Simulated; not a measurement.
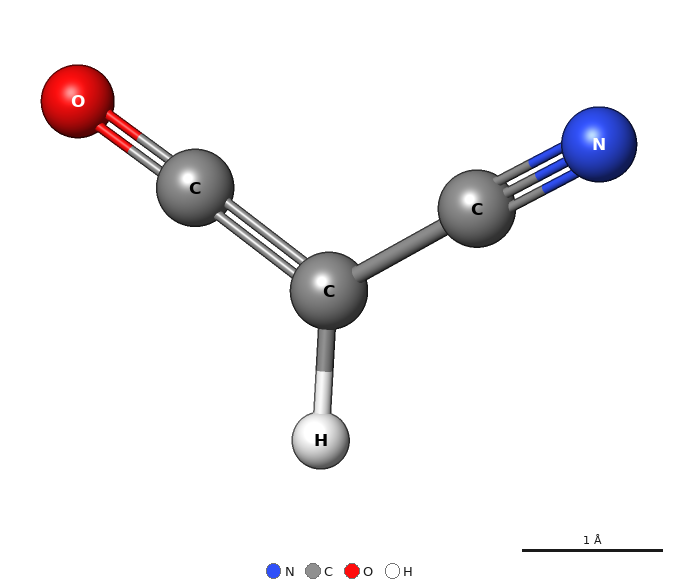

The picture shows the input geometry.

The calculation was set up as follows.

```yaml
crystal:
  periodic: [false, false, false]
  atoms:
    - {symbol: N, position_ang: [0.313215, -2.218083, 0.738499]}
    - {symbol: C, position_ang: [0.292836, -1.093722, 0.483988]}
    - {symbol: C, position_ang: [0.289831, 0.284496, 0.191036]}
    - {symbol: C, position_ang: [-0.575307, 0.799223, -0.666544]}
    - {symbol: O, position_ang: [-1.315622, 1.267466, -1.406274]}
    - {symbol: H, position_ang: [0.995057, 0.960610, 0.659285]}
basis:
  gaussian: {orbitals: "6-31G*"}
hamiltonian: {xc: {name: r2SCAN}}
md: {timestep: 2 fs, n_steps: 50, ensemble: nve, temperature: 700, initial_velocities: maxwell_boltzmann, seed: 481}
```

It was started with:

```sh
dft run in.yaml --threads 4 --pin off --events-out ev --progress --plain --max-ram 10444MiB
```

What the program printed (its end):

```
mean field -6658.39053369 eV, -244.6913388939 hartree, gradient 2.5e-5 eV, S^2 0.000000; 1 other end points of the search recorded, 0 dependent functions left out
the calculation of the forces begins
reference -6658.39053803 eV, -244.6913390535 hartree; 17, 17 occupied and 60, 60 virtual orbitals, 836 factors
md step    50: t =   100.00 fs  T =   175.7 K  F+E_penalty+E_count = -6658.39053369 eV  E_kin = 0.090846 eV  conserved = -6658.29968818 eV  (30 SCF iters)
Total energy: -6658.39053803 eV, -244.6913390535 hartree
Atom 0 at     0.308692    -2.207203     0.747087 Å, force     0.165390    -3.949196     0.729202 eV/Å
Atom 1 at     0.343680    -1.103986     0.463635 Å, force    -0.421562     2.265047    -0.082474 eV/Å
Atom 2 at     0.246177     0.259579     0.291554 Å, force    -1.100997     2.195388    -2.802224 eV/Å
Atom 3 at    -0.565402     0.782994    -0.699424 Å, force    -0.541745    -0.024944     0.433781 eV/Å
Atom 4 at    -1.331423     1.300768    -1.433340 Å, force     1.337020    -0.843435     1.176458 eV/Å
Atom 5 at     1.105003     0.893424     0.406096 Å, force     0.561895     0.357139     0.545257 eV/Å
Dipole moment:     0.131335     0.707875    -0.200153 e Å
```

The run converged.

The run behind this (6 atoms in its input) took 42 s of wall time on 4 threads of Arm Neoverse V1. The host was shared, and the program was a development build.
